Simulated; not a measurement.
C₂HLiN (SMILES [Li][N]=C=[CH+]) (charge +1)

Input file:

```
crystal:
  periodic: [false, false, false]
  atoms:
    - {symbol: C, position_ang: [-0.144099, -0.069369, 0.358691]}
    - {symbol: C, position_ang: [-0.015008, 1.298105, 0.369492]}
    - {symbol: Li, position_ang: [-0.909715, -3.049101, -0.139561]}
    - {symbol: "N", position_ang: [-0.413336, -1.200567, 0.190733]}
    - {symbol: H, position_ang: [0.731170, 1.709368, 1.064545]}
basis:
  gaussian:
    orbitals: def2-TZVPD
total_charge: 1
hamiltonian:
  xc: pbe0
output: {forces: true, orbitals: {seedname: orbitals}}
```

Launched as:

```sh
dft run input.yaml --threads 1 --pin off --max-ram 2610MiB --events-out events.jsonl --progress --plain --runs-dir runs
```

Geometry: PBE0-D3(BJ)/pcseg-1.

Theory: isolated molecule in a Gaussian basis; Kohn-Sham density functional theory, functional PBE0.

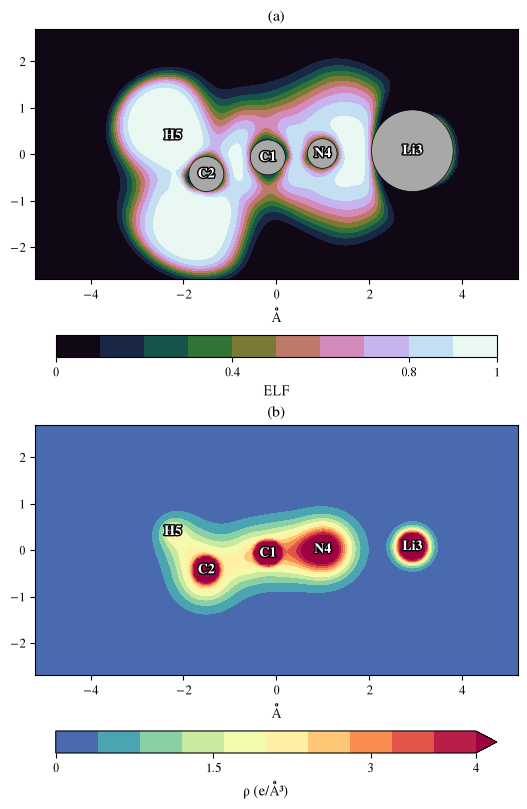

Figure 1. (a) ELF; (b) electron density on the molecular plane. Grey discs cover the atomic cores in the ELF map.

Q: What do the fields say about this system?

A:
- The section cuts through C, Li, N and H sites.
- C–N (1.17 Å): the density is about 3.5 e/Å³ at the midpoint; the ELF peaks at about 0.85 between the atoms; a short, multiple covalent bond.
- C–C (1.37 Å): ρ is about 2.2 e/Å³ halfway; the ELF peaks at about 0.95 between the atoms: localised, covalent bonding.
- Li–N (1.94 Å): ρ is about 0.43 e/Å³ halfway; the ELF peaks at about 0.95 in the valence shell of N, 0.6 Å from its nucleus, and falls to about 0.05 next to Li; an ionic contact with no shared pair.
- C–H (1.10 Å): ρ is about 2.1 e/Å³ halfway; the ELF climbs to about 1 towards the hydrogen, as it does in any bond to H: an ordinary covalent bond to hydrogen.
- The ELF also peaks beside C2, away from the bonds: lone-pair regions.

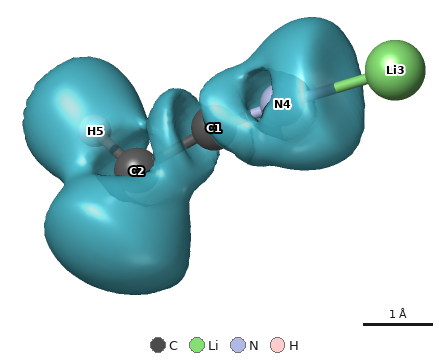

Figure 2. Isosurface of the ELF at 0.75 (cyan), seen at a tilt. Only the valence region is drawn (cores and ρ < 0.01 e/Å³ removed).

Q: Describe the localisation domains.

A: At this value the surface marks out one region on N in which the atom's valence shell and bonds are merged and one joined region spread over several atoms (C, H), in which their bonds and any lone pairs are merged.

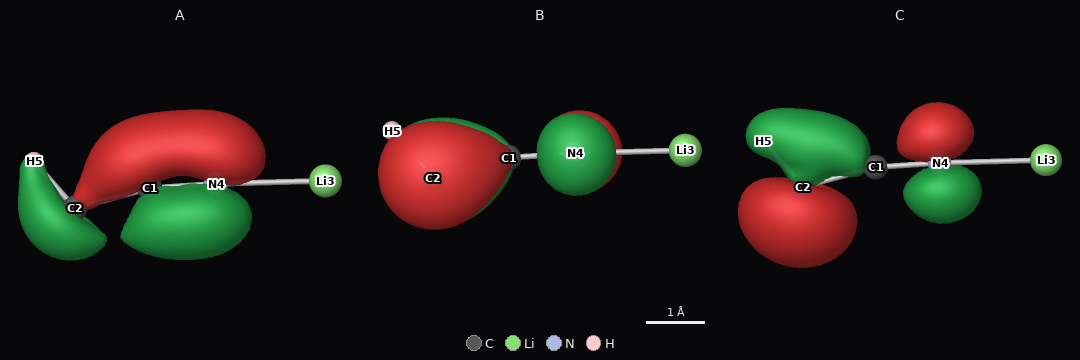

Figure 3. Three frontier orbitals at ±0.15 Å⁻³ᐟ² (green and red are the two phases), in no order.

Q: Which picture is the HOMO−1, the HOMO and the LUMO?

A: A is the HOMO−1 (−16.28 eV). Its weight (Hirshfeld) is mainly on N4 (about 45 %), C1 (about 35 %) and C2 (about 15 %); it is symmetric in the molecular plane (an in-plane orbital: σ, lone-pair or in-plane π type). C is the HOMO (−12.47 eV). Its weight (Hirshfeld) is mainly on C2 (about 60 %), N4 (about 20 %) and C1 (about 10 %); it is symmetric in the molecular plane (an in-plane orbital: σ, lone-pair or in-plane π type). B is the LUMO (−9.72 eV). Its weight (Hirshfeld) is mainly on C2 (about 55 %), N4 (about 25 %) and C1 (about 15 %); it changes sign across the molecular plane (π type); π-antibonding (a node) across C1–N4.

Q: What is the HOMO–LUMO gap?

A: 2.75 eV between the orbital energies.

Timing: the run behind this (5 atoms in its input) took 7.5 s (wall time) on one thread of AMD EPYC (Zen 3). The host was shared with other jobs. The program was a development build.
